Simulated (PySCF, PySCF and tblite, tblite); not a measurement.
# C₄H₄F₂O₃: a path driven as rotation about a bond, and NMR exchange, part 2 of 2

PySCF and tblite. Atoms count from 0. Earlier steps stand in the parts before.

### Step 7. Shieldings, saddle of leg 1: PBE0/pcSseg-1

The job: settings as JSON, then the geometry in Å.

```
{"job": {"kind": "nmr", "xc": "PBE0", "basis": "pcSseg-1", "pop": false}, "charge": 0, "multiplicity": 1}
O      3.019374     0.449185     0.157650
C      2.132306    -0.284527     0.426309
O      0.872309     0.135005     0.759479
C     -0.105074     0.149667    -0.257529
C     -0.679525    -1.233313    -0.554360
O     -1.428402    -1.452007    -1.457458
C     -1.271545     1.048409     0.209204
F     -1.765512     0.613966     1.382877
F     -0.856660     2.311892     0.397340
H      2.241274    -1.385047     0.487495
H      0.287421     0.601110    -1.182309
H     -0.360927    -2.006253     0.165708
H     -2.085039     1.051913    -0.534405
```

Log:

```text
coarse grid: 12256 points
cycle   1  E = -579.0746510826  dE =  1.713e+00  |g| = 1.312e+00  |ddm| = 3.228e+00
cycle   2  E = -578.1015051115  dE =  9.731e-01  |g| = 2.631e+00  |ddm| = 2.696e+00
cycle   3  E = -579.3726744617  dE = -1.271e+00  |g| = 3.264e-01  |ddm| = 2.095e+00
cycle   4  E = -579.3894615344  dE = -1.679e-02  |g| = 1.370e-01  |ddm| = 3.021e-01
cycle   5  E = -579.3924839811  dE = -3.022e-03  |g| = 2.408e-02  |ddm| = 8.850e-02
cycle   6  E = -579.3925796377  dE = -9.566e-05  |g| = 1.161e-02  |ddm| = 1.997e-02
cycle   7  E = -579.3926015544  dE = -2.192e-05  |g| = 3.947e-03  |ddm| = 7.452e-03
cycle   8  E = -579.3926042665  dE = -2.712e-06  |g| = 9.925e-04  |ddm| = 3.319e-03
final grid: 123152 points
cycle   9  E = -579.4908688743  dE = -1.270e-05  |g| = 1.669e-02  |ddm| = 2.351e-02
cycle  10  E = -579.4907414033  dE =  1.275e-04  |g| = 3.135e-02  |ddm| = 2.690e-02
cycle  11  E = -579.4909160288  dE = -1.746e-04  |g| = 3.280e-03  |ddm| = 1.910e-02
cycle  12  E = -579.4909179083  dE = -1.880e-06  |g| = 3.257e-04  |ddm| = 2.266e-03
cycle  13  E = -579.4909179250  dE = -1.670e-08  |g| = 1.316e-04  |ddm| = 3.783e-04
cycle  14  E = -579.4909179281  dE = -3.121e-09  |g| = 4.645e-05  |ddm| = 1.181e-04
cycle  15  E = -579.4909179285  dE = -3.251e-10  |g| = 2.058e-05  |ddm| = 3.605e-05
converged SCF energy = -579.4909179285

GIAO shielding tensors (ppm)
atom      isotropic    diamagn.    paramagn.     s11        s22        s33       span
  0 O     -228.755     396.010    -624.765   -605.396   -354.705    273.835    879.232
  1 C       17.263     247.007    -229.744    -96.653     71.869     76.573    173.227
  2 O      167.039     401.954    -234.915     71.167    170.388    259.563    188.396
  3 C       98.008     250.629    -152.621     84.926     97.844    111.255     26.329
  4 C      -21.948     250.360    -272.307   -105.724    -41.052     80.933    186.657
  5 O     -396.339     397.180    -793.519  -1103.407   -463.705    378.095   1481.502
  6 C       66.040     236.399    -170.358     52.682     65.726     79.713     27.031
  7 F      322.021     472.328    -150.307    223.514    323.352    419.198    195.683
  8 F      306.323     471.030    -164.707    196.943    320.177    401.848    204.905
  9 H       22.668      27.173      -4.506     18.079     23.330     26.595      8.516
 10 H       27.293      31.713      -4.419     24.594     27.205     30.081      5.487
 11 H       21.223      29.047      -7.823     18.341     21.134     24.194      5.852
 12 H       25.458      27.628      -2.170     23.104     24.456     28.815      5.712
```

It took 83 s on 1 thread of Intel Xeon at 2.50GHz, shared host; peak memory 0.8 GiB.

Key values: HOMO -8.33 eV, LUMO -1.96 eV; dipole 2.05 D.

Orbitals, density, ELF and potential are computed afterwards from the orbital file.

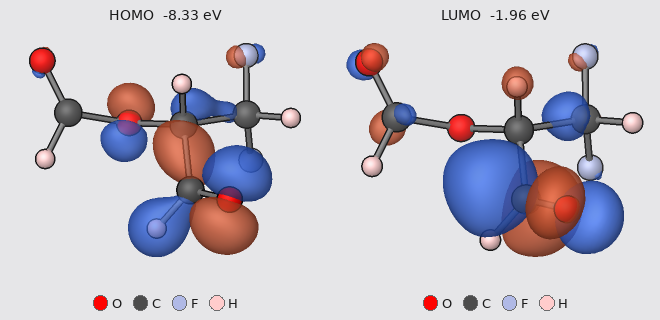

Frontier orbitals at PBE0/pcSseg-1; each surface holds 70 % of the orbital's density, blue and red mark the sign.

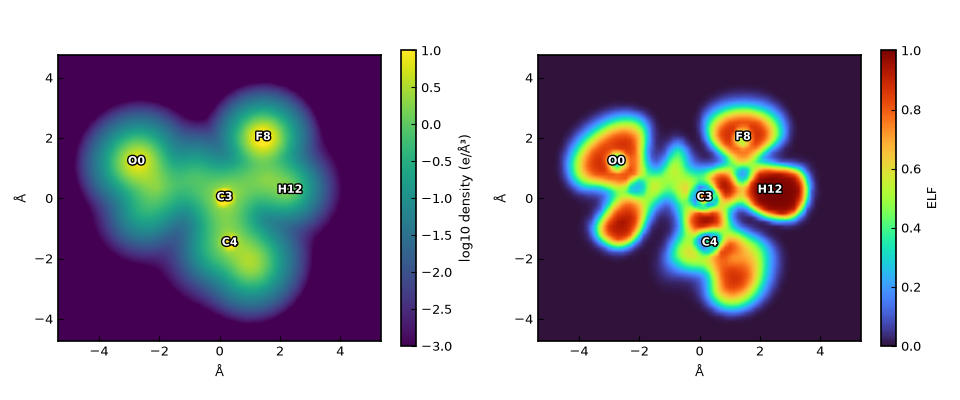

Density (left) and ELF (right) in a plane through or near 5 of the atoms.

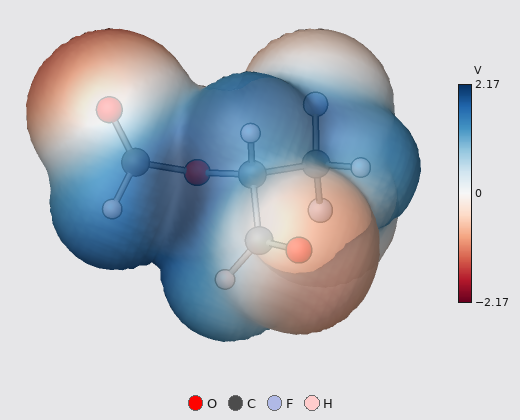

Electrostatic potential on the surface of density 0.002 e/bohr³; red is low, blue high. It runs from -1.17 V near O0 to 2.17 V near H9.

### Step 8. Shieldings, end: PBE0/pcSseg-1

The job: settings as JSON, then the geometry in Å.

```
{"job": {"kind": "nmr", "xc": "PBE0", "basis": "pcSseg-1", "pop": false}, "charge": 0, "multiplicity": 1}
O      2.963204     0.032569     1.243970
C      2.070284     0.173924     0.479188
O      0.908974    -0.493437     0.592036
C     -0.129267    -0.237366    -0.319211
C     -1.016307    -1.475520    -0.421436
O     -2.054088    -1.492438    -1.007824
C     -0.992196     0.969659     0.115316
F     -1.328299     0.874533     1.411600
F     -0.290062     2.116246    -0.025670
H      2.104326     0.845225    -0.404317
H      0.267380     0.005783    -1.319610
H     -0.596636    -2.342713     0.111404
H     -1.909654     1.043184    -0.489000
```

Log:

```text
coarse grid: 12256 points
cycle   1  E = -579.0976140530  dE =  1.730e+00  |g| = 1.300e+00  |ddm| = 3.222e+00
cycle   2  E = -578.0878296272  dE =  1.010e+00  |g| = 2.653e+00  |ddm| = 2.855e+00
cycle   3  E = -579.3885456124  dE = -1.301e+00  |g| = 3.384e-01  |ddm| = 2.240e+00
cycle   4  E = -579.4062102767  dE = -1.766e-02  |g| = 1.493e-01  |ddm| = 2.962e-01
cycle   5  E = -579.4097890179  dE = -3.579e-03  |g| = 3.149e-02  |ddm| = 8.961e-02
cycle   6  E = -579.4099497132  dE = -1.607e-04  |g| = 1.363e-02  |ddm| = 2.491e-02
cycle   7  E = -579.4099796025  dE = -2.989e-05  |g| = 4.593e-03  |ddm| = 9.115e-03
cycle   8  E = -579.4099832511  dE = -3.649e-06  |g| = 9.819e-04  |ddm| = 3.612e-03
final grid: 123152 points
cycle   9  E = -579.5085615302  dE = -2.123e-05  |g| = 1.581e-02  |ddm| = 2.604e-02
cycle  10  E = -579.5084558832  dE =  1.056e-04  |g| = 2.892e-02  |ddm| = 2.622e-02
cycle  11  E = -579.5086033240  dE = -1.474e-04  |g| = 3.121e-03  |ddm| = 1.831e-02
cycle  12  E = -579.5086050283  dE = -1.704e-06  |g| = 3.399e-04  |ddm| = 2.096e-03
cycle  13  E = -579.5086050463  dE = -1.795e-08  |g| = 1.412e-04  |ddm| = 3.668e-04
cycle  14  E = -579.5086050494  dE = -3.148e-09  |g| = 6.668e-05  |ddm| = 1.271e-04
cycle  15  E = -579.5086050502  dE = -7.515e-10  |g| = 1.639e-05  |ddm| = 4.674e-05
converged SCF energy = -579.5086050502

GIAO shielding tensors (ppm)
atom      isotropic    diamagn.    paramagn.     s11        s22        s33       span
  0 O     -141.424     395.861    -537.286   -458.409   -237.194    271.330    729.739
  1 C       23.897     248.061    -224.163    -79.234     59.849     91.077    170.311
  2 O      133.252     400.337    -267.085    -72.506    211.316    260.946    333.452
  3 C      102.858     251.832    -148.975     94.485    106.022    108.067     13.582
  4 C      -18.439     246.984    -265.423   -103.196    -32.463     80.342    183.538
  5 O     -374.388     396.625    -771.013  -1051.607   -460.208    388.652   1440.259
  6 C       66.313     237.929    -171.616     52.805     64.927     81.207     28.402
  7 F      321.430     472.594    -151.164    222.766    321.147    420.378    197.612
  8 F      315.660     473.081    -157.421    202.050    329.195    415.735    213.685
  9 H       23.529      28.161      -4.632     20.078     25.080     25.430      5.352
 10 H       27.273      31.547      -4.274     24.653     27.415     29.753      5.100
 11 H       21.634      27.670      -6.035     19.531     20.319     25.053      5.522
 12 H       25.246      28.464      -3.218     22.673     24.230     28.835      6.162
```

It took 60 s on 1 thread of Intel Xeon at 2.50GHz, shared host; peak memory 0.8 GiB.

This run: HOMO -8.52 eV, LUMO -1.91 eV; dipole 3.05 D.

### Step 9. The path in numbers

The job: settings as JSON, then the geometry in Å.

```
{"job": {"smiles": "O=COC(C=O)C(F)F", "charge": 0, "mult": 1, "motion": "rotation", "what": "ester", "atoms": [1, 2], "drives": [{"terms": [["t", [0, 1, 2, 3], 0.5], ["t", [9, 1, 2, 3], 0.5]], "by": 180, "n": 12}], "study": "path", "level": {"kind": "nmr", "xc": "PBE0", "basis": "pcSseg-1"}, "fields": [60, 300, 400], "first": 2, "seed": 139, "kind": "path"}, "charge": 0, "multiplicity": 1}
O      2.532066     0.355565    -0.443247
C      2.076162    -0.124687     0.546952
O      0.791210    -0.407223     0.760910
C     -0.125720    -0.052477    -0.263217
C     -0.880851    -1.275846    -0.759181
O     -1.860493    -1.218629    -1.437203
C     -1.116816     1.007808     0.248089
F     -1.691542     0.605935     1.398096
F     -0.478522     2.164634     0.517364
H      2.647315    -0.422265     1.437452
H      0.438250     0.390344    -1.103520
H     -0.427695    -2.225022    -0.427542
H     -1.907750     1.202348    -0.492681
```

Log:

```text
stationary points (kcal/mol above the start)
  n  kind          group   xTB      DFT    lowest mode
  0  minimum      C1       0.00     0.00      30.7
  1  saddle       C1      18.06    16.11    -253.0
  2  minimum      C1       6.20     5.00      41.1

GFN2-xTB energies: T/K, barrier G, reaction G (kcal/mol), k forward, k back (1/s)
 150.00    17.23     5.89   2.43e-13   9.32e-05
 200.00    17.26     5.87   5.69e-07       1.48
 250.00    17.31     5.84    0.00387        497
 298.15    17.36     5.81       1.18   2.15e+04
 350.00    17.42     5.78       96.5   3.91e+05
 400.00    17.49     5.74   2.31e+03   3.15e+06
 500.00    17.67     5.66   1.98e+05    5.9e+07

PBE0/pcSseg-1 + D3(BJ) energies: T/K, barrier G, reaction G (kcal/mol), k forward, k back (1/s)
 150.00    15.29     4.69   1.67e-10    0.00115
 200.00    15.32     4.67   7.64e-05       9.72
 250.00    15.36     4.64      0.195   2.24e+03
 298.15    15.41     4.61       31.5   7.59e+04
 350.00    15.47     4.58   1.59e+03   1.15e+06
 400.00    15.55     4.54   2.67e+04   8.08e+06
 500.00    15.72     4.46    1.4e+06   1.25e+08
```

Barriers by level (kcal/mol; entropies in cal/(mol K)). Zero-point and thermal terms come from xTB in every row. ΔG‡ leaves symmetry out; the rate counts one path; effective ΔG‡, where given, is the barrier that would give that rate by Eyring's equation alone:

| level | ΔE‡ | with zero-point | ΔH‡ | ΔS‡ | ΔG‡ (298 K) | ΔE of reaction | k at 298 K (1/s) | effective ΔG‡ |
| --- | --- | --- | --- | --- | --- | --- | --- | --- |
| GFN2-xTB | 18.06 | 17.22 | 17.03 | -1.1 | 17.36 | 6.20 | 1.2 | 17.36 |
| PBE0/pcSseg-1 + D3(BJ) | 16.11 | 15.27 | 15.08 | -1.1 | 15.41 | 5.00 | 32 | 15.41 |

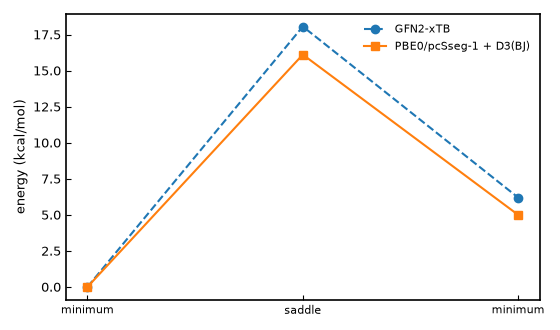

The xTB stationary points, at both levels.

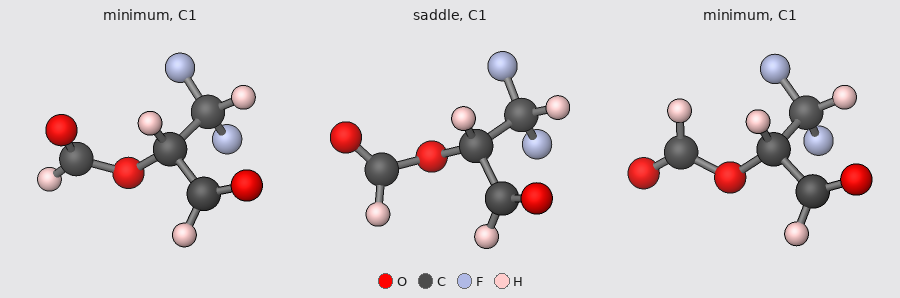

The stationary points in order.

Sites that the driver pairs across this motion, and where their lines would merge (no couplings; faster rotations or exchange between molecules can average them sooner):

| nucleus | sites: shielding (ppm) | proton frequency (MHz) | spread (Hz) | coalescence (K) | lines at 298 K |
| --- | --- | --- | --- | --- | --- |
| 17O | O0: -99.2; O0 (end): -141.4 | 400 | 2293 | not given | – |
| 19F | F8: 318.5; F8 (end): 315.7 | 400 | 1076 | not given | – |
| 1H | H10: 25.48; H10 (end): 27.27 | 400 | 719 | not given | – |
| 13C | C3: 108.4; C3 (end): 102.9 | 400 | 561 | not given | – |
| 17O | O5: -368.3; O5 (end): -374.4 | 400 | 330 | not given | – |
| 19F | F7: 320.8; F7 (end): 321.4 | 400 | 243 | not given | – |
| 13C | C1: 22.1; C1 (end): 23.9 | 400 | 178 | not given | – |
| 17O | O2: 135.6; O2 (end): 133.3 | 400 | 126 | not given | – |

A dash: the driver gave no coalescence for this row (it judged the minor form too scarce).

Rows that set an atom against itself at the end compare its shielding in the two forms.

Lines of quadrupolar nuclei are broad, so their coalescence could hardly be seen.

### Step 10. Summary of results

This closing draws on all 2 parts.

```
                        quantity                               value
barrier (PBE0/pcSseg-1 + D3(BJ))  ΔE‡ 16.1, ΔG‡(298 K) 15.4 kcal/mol
              barrier (GFN2-xTB)                   ΔE‡ 18.1 kcal/mol
                   rate at 298 K                              32 s⁻¹
                 end of the path         5.0 kcal/mol from the start
```

In words: The barrier is 16.1 kcal/mol at the DFT level (xTB: 18.1); with thermal terms and the count of paths the DFT value gives a rate of 32 s⁻¹ at 298 K. An error of 1.4 kcal/mol changes that rate tenfold.
